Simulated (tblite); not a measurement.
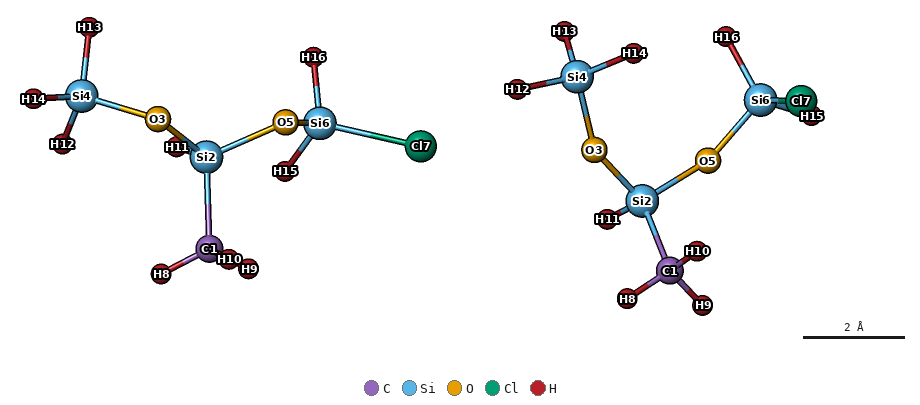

Two geometries of CH$_{9}$ClO$_{2}$Si$_{3}$, drawn at one scale. One is the start of a relaxation, the other its converged end. Style: ball-and-stick. Shown at a tilt.

Method: GFN2-xTB geometry optimisation, gas phase in tblite 0.8.0. 

### Which geometry has the lower energy?

The right one is the relaxed one. Over 230 geometry steps the energy falls by 35.6 kcal/mol. The largest move after the best rigid fit is that of H14, 2.97 Å. By element the largest moves are H 2.97 Å, Cl 2.65 Å, O 1.78 Å, Si 1.31 Å, C 0.44 Å. Some distances before and after: Si2–Si6 2.822 → 3.132 Å, Si2–Si4 2.843 → 3.144 Å, Si2–O3 1.746 → 1.617 Å, O5–Si6 1.715 → 1.609 Å. Bond angles that change, for instance: Si2–O3–Si4 110.6° → 152.0°, Si2–O5–Si6 110.1° → 150.2°, C1–Si2–H11 108.2° → 117.7°. Groups turn about Si2–O5 by about 175°, O5–Si6 by about 165°, O3–Si4 by about 155°. Cost: 3.8 s on 1 thread of Arm Neoverse N1, on a shared host.
